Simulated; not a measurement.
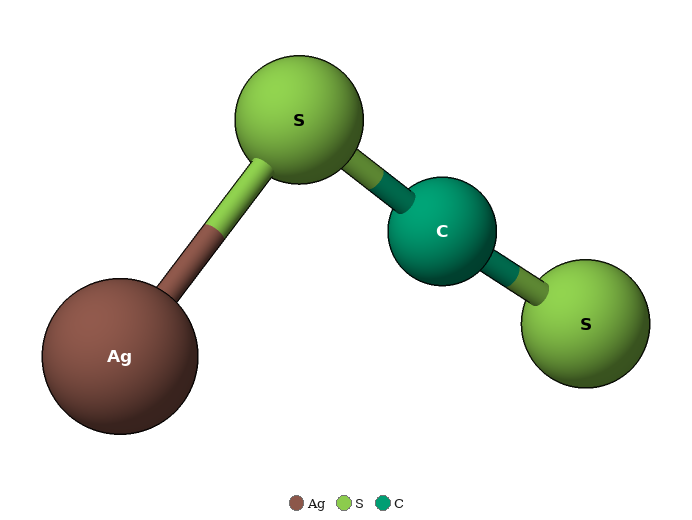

The structure as it stands in the input.

The calculation was set up as follows.

```yaml
crystal:
  periodic: [false, false, false]
  atoms:
    - {symbol: Ag, position_ang: [0.288293, 0.074672, -2.340586]}
    - {symbol: S, position_ang: [-1.126880, -0.209961, -0.384405]}
    - {symbol: C, position_ang: [-0.049493, -0.015980, 0.770517]}
    - {symbol: S, position_ang: [0.887980, 0.151269, 1.954474]}
basis:
  gaussian: {orbitals: def2-SVP}
total_charge: 1
hamiltonian: {xc: {name: revPBE}, dispersion: d4}
md: {n_steps: 80, timestep: 0.75, temperature: 700, ensemble: nvt_nose_hoover, seed: 401, initial_velocities: maxwell_boltzmann}
```

It was started with:

```sh
dft run in.yaml --threads 4 --pin off --events-out ev --progress --plain --max-ram 9574MiB
```

Output (its end):

```
mean field -26689.44338827 eV, -980.8189537643 hartree, gradient 3.7e-5 eV, S^2 0.000000; 1 other end points of the search recorded, 0 dependent functions left out
the calculation of the forces begins
reference -26689.44344753 eV, -980.8189559421 hartree; 28, 28 occupied and 53, 53 virtual orbitals, 850 factors
md step    80: t =    60.00 fs  T =   318.9 K  F+E_penalty+E_count = -26689.79185869 eV  E_kin = 0.082433 eV  conserved = -26689.72061331 eV  (29 SCF iters)
Total energy: -26689.79191795 eV, -980.8317619941 hartree
Atom 0 at     0.300600     0.077892    -2.438504 Å, force    -0.229458    -0.071784     0.416543 eV/Å
Atom 1 at    -1.169628    -0.189803    -0.278708 Å, force     1.163965    -0.338533     0.716612 eV/Å
Atom 2 at    -0.044032    -0.173370     0.933991 Å, force    -1.005040     0.848651    -1.249986 eV/Å
Atom 3 at     0.887276     0.179242     2.116987 Å, force     0.070532    -0.438334     0.116832 eV/Å
Dipole moment:     0.291814     0.085373    -0.173713 e Å
```

The calculation finished and met its thresholds.

Cost: a run of the calculation behind this (4 atoms in its input) took 57 s on 4 threads of Arm Neoverse V1. The host was shared with other jobs. The program was a development build.
